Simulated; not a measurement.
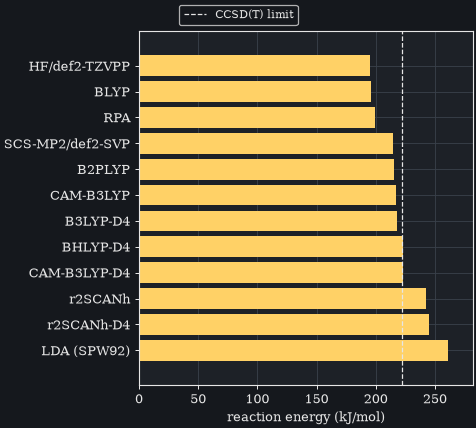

Electronic reaction energy of CH₈BNSi (CNB[SiH3]) → CH₆BN (BNC) + SiH₂ ([SiH2]) [singlet] (SMILES in brackets) at several levels (functionals in def2-TZVPP unless a basis is named), isolated molecules at PBE0-D4 triple-zeta geometries, minima by their frequencies, no zero-point or thermal terms. The line is frozen-core CCSD(T) at the basis limit (MP2 extrapolated from triple and quadruple zeta, plus CCSD(T) less MP2 in a smaller set). RPA and B2PLYP hold a correlation term that converges slowly with the basis, so part of the distance to the limit is basis error. No dispersion term is added to BLYP, B2PLYP, CAM-B3LYP and r2SCANh. The distance of SCS-MP2/def2-SVP to the limit includes basis error. The limit lies 5.6 kJ/mol from CCSD(T)/def2-TZVPP, so the line itself is uncertain by a part of that.

> Which level comes closest to the line (CCSD(T) limit), and which misses most?

Closest BHLYP-D4 (222.7 kJ/mol), against 222.2 kJ/mol; farthest LDA (SPW92) (261.4 kJ/mol).

> Give the values.

```tsv
level	kJ/mol	less CCSD(T) limit
HF/def2-TZVPP	194.8	−27.4
BLYP	196.1	−26.1
RPA	199.2	−23.1
SCS-MP2/def2-SVP	215.0	−7.3
B2PLYP	215.8	−6.4
CAM-B3LYP	217.1	−5.1
B3LYP-D4	217.7	−4.6
BHLYP-D4	222.7	0.5
CAM-B3LYP-D4	223.4	1.2
r2SCANh	242.8	20.6
r2SCANh-D4	244.9	22.7
LDA (SPW92)	261.4	39.2
CCSD(T) limit	222.2	0.0
```

Note: one conformer of each flexible molecule.
